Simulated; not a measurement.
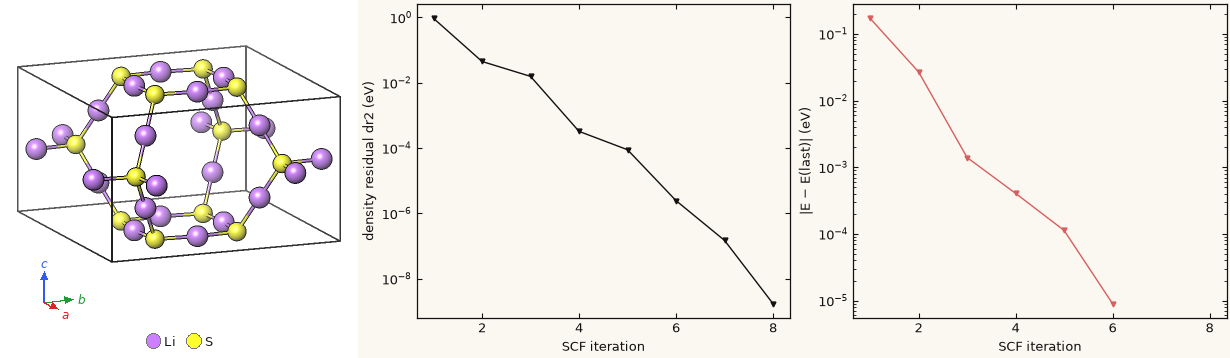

Beside the plot: the structure in its conventional cell.

The plot shows the SCF iterations of a calculation: density residual dr2, distance of the Harris–Foulkes energy from its last value. Energy differences below 3 × 10⁻⁶ eV aren't drawn. The starting density is a sum of atomic densities corrected by a trained network.

Li$_{2}$S (12 atoms in the cell), run with an electronic-structure code.

```
crystal:
  lattice:
    - [-6.2608972975, 6.2608972975, 3.7602275243]
    - [6.2608972975, -6.2608972975, 3.7602275243]
    - [6.2608972975, 6.2608972975, -3.7602275243]
  atoms:
    - { symbol: Li, position: [0.5, 0.5, 0.5] }
    - { symbol: Li, position: [0.0, 0.0, 0.5] }
    - { symbol: Li, position: [0.5, 0.6960829026, 0.1960829026] }
    - { symbol: Li, position: [0.6960829026, 0.5, 0.1960829026] }
    - { symbol: Li, position: [0.3039170974, 0.5, 0.8039170974] }
    - { symbol: Li, position: [0.5, 0.3039170974, 0.8039170974] }
    - { symbol: Li, position: [0.0, 0.5, 0.0] }
    - { symbol: Li, position: [0.5, 0.0, 0.0] }
    - { symbol: S, position: [0.6796243772, 0.6796243772, 0.3592487544] }
    - { symbol: S, position: [0.3203756228, 0.3203756228, 0.6407512456] }
    - { symbol: S, position: [0.3203756228, 0.6796243772, 0.0] }
    - { symbol: S, position: [0.6796243772, 0.3203756228, 0.0] }
basis:
  ecutwfc: 420
kpoints:
  mp_grid: { grid: [4, 4, 4] }
hamiltonian:
  xc: pbe
scf:
  occupations: { method: fermi_dirac, width: 1.0 }
  max_iter: 50
output:
  forces: true
  eigenvalues: true
  stress: true
```

Launched with:
```bash
dft run input.yaml --threads 1 --pin off --max-ram 2560MiB --backend cpu --events-out ev --progress --plain --runs-dir out
```

**Did the calculation converge?**

It converged, after 8 iterations. The residual falls at every step. From the first spectrum the program read the system as an insulator and chose the LDOS preconditioner.

**Is anything amiss with this input?**

The input holds a fault (a smearing of electronvolts). The SCF closed all the same, which doesn't make the results meaningful for the real system.

The run behind this (12 atoms in its input) took 40 s (wall time) on one thread of Arm Neoverse V2, with a peak memory of 1.1 GiB. The host was shared, and the program was a development build.
